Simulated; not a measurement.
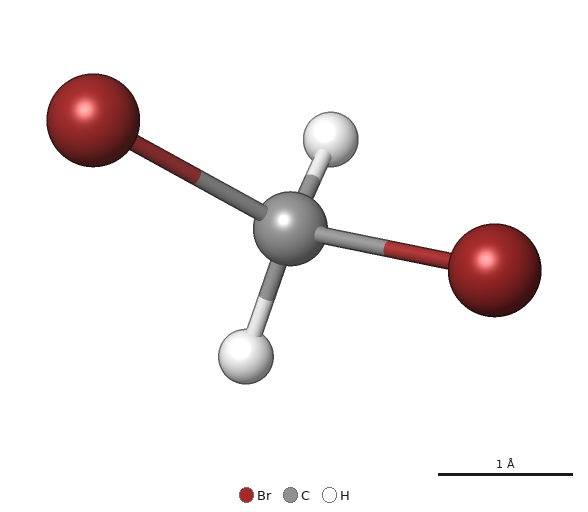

The picture shows the input geometry.

The calculation was set up as follows.

```yaml
crystal:
  periodic: [false, false, false]
  atoms:
    - {symbol: Br, position_ang: [-0.571639, -0.888703, 1.492020]}
    - {symbol: C, position_ang: [-0.095103, 0.109242, -0.080117]}
    - {symbol: Br, position_ang: [1.623420, -0.358209, -0.803156]}
    - {symbol: H, position_ang: [-0.066290, 1.158489, 0.189947]}
    - {symbol: H, position_ang: [-0.840488, -0.094519, -0.840094]}
basis:
  gaussian: {orbitals: def2-SVP}
hamiltonian: {xc: {name: PBE}, dispersion: d3bj}
md: {timestep: 2 fs, n_steps: 20, ensemble: nvt_langevin, temperature: 1000, initial_velocities: maxwell_boltzmann, friction: 0.01, seed: 55}
```

It was started with:

```sh
dft run in.yaml --threads 4 --pin off --events-out ev --progress --plain --max-ram 10444MiB
```

Output (its end):

```
mean field -141121.75966080 eV, -5186.1290117701 hartree, gradient 1.4e-5 eV, S^2 0.000000; 1 other end points of the search recorded, 0 dependent functions left out
the calculation of the forces begins
reference -141121.75968870 eV, -5186.1290127955 hartree; 39, 39 occupied and 49, 49 virtual orbitals, 964 factors
md step    20: t =    40.00 fs  T =   751.2 K  F+E_penalty+E_count = -141121.87174711 eV  E_kin = 0.485529 eV  (25 SCF iters, 5 dispersion substeps)
Total energy: -141121.87177501 eV, -5186.1331318913 hartree
Atom 0 at    -0.598470    -1.032301     1.380545 Å, force    -0.046961     0.580069    -0.342950 eV/Å
Atom 1 at    -0.071508     0.171999    -0.113852 Å, force     0.958719    -0.840772     1.267185 eV/Å
Atom 2 at     1.714485    -0.274457    -0.721608 Å, force     0.077707     0.265095    -0.080571 eV/Å
Atom 3 at    -0.138522     1.219548     0.178264 Å, force     0.130510     0.379062     0.397182 eV/Å
Atom 4 at    -0.725236    -0.037361    -0.918034 Å, force    -1.119974    -0.383454    -1.240846 eV/Å
Dipole moment:    -0.157906     0.220994    -0.142094 e Å
```

Self-consistency was reached.

Time and hardware: the calculation behind this (5 atoms in its input) needed 14 s on 4 threads of Arm Neoverse V1. The host was shared, so the time is rough. The program was a development build.
